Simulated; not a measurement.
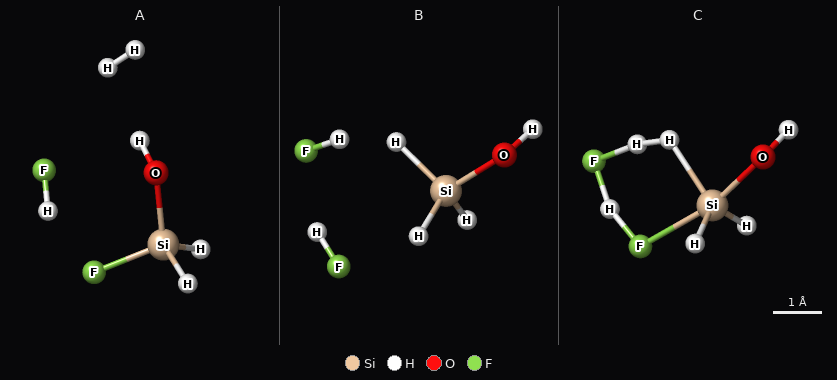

Three geometries of SiH₆OF₂: a saddle point and the two minima that it joins, in shuffled order. A ball-and-stick model, seen at a tilt. Sticks join atoms that are closer than about 1.2 times the sum of their covalent radii (a little more with hydrogen).

Stationary points at PBE0-D4/def2-TZVP, single-point energies with B2PLYP, PBE0-D4, CCSD(T), r2SCAN-D4, BHLYP-D4, SPW92 (LDA) (def2-TZVPP where no basis is named). The energies are electronic, without zero-point or thermal terms, and both ends are the minima reached downhill from the saddle, with any fragments still in contact.

> Which frame is the transition state, what reaction does it lead through, and what barrier is to be expected?

Frame C is the saddle point. Counted by bonded pieces, B holds HF + HF + SiH₄O and A holds HF + H₂ + SiH₃OF. From B over the saddle to A, bonds form: F–Si (3.07 → 1.93 → 1.62 Å), H–H (1.57 → 0.92 → 0.75 Å), F–H (1.74 → 1.11 → 0.93 Å). Bonds break: H–Si (1.51 → 1.68 → 4.27 Å), F–H (0.93 → 1.16 → 1.80 Å), F–H (0.94 → 1.25 → 2.56 Å). The saddle has one imaginary mode, 1002i cm⁻¹. With B2PLYP the barrier is 27.2 kcal/mol from B and 58.8 kcal/mol from A, and A lies 31.6 kcal/mol below B.

```tsv
level	barrier from B (kcal/mol)	barrier from A (kcal/mol)	A less B (kcal/mol)
B2PLYP	27.2	58.8	−31.6
PBE0-D4	23.6	52.4	−28.8
CCSD(T)	29.6	60.5	−30.9
r2SCAN-D4	20.1	51.7	−31.6
BHLYP-D4	31.5	63.6	−32.1
SPW92 (LDA)	6.8	33.3	−26.5
```

Time and hardware: 21 timed runs behind this (inputs of 10 atoms) took 0.8 to 90 s of wall time each (median 2.8 s), on 4 threads of Arm Neoverse V1. For example: BHLYP-D4/def2-TZVPP (3 runs), 1.6 to 1.8 s each; PBE0-D4/def2-TZVPP (3 runs), 1.7 to 1.9 s each; PBE0-D4/def2-TZVP vibrational analysis (3 runs), 69 to 71 s each; CCSD(T)/def2-TZVPP (3 runs), 89 to 90 s each. Each time covers all that its run computed. The hosts were shared, so the times are rough. The program was a development build.
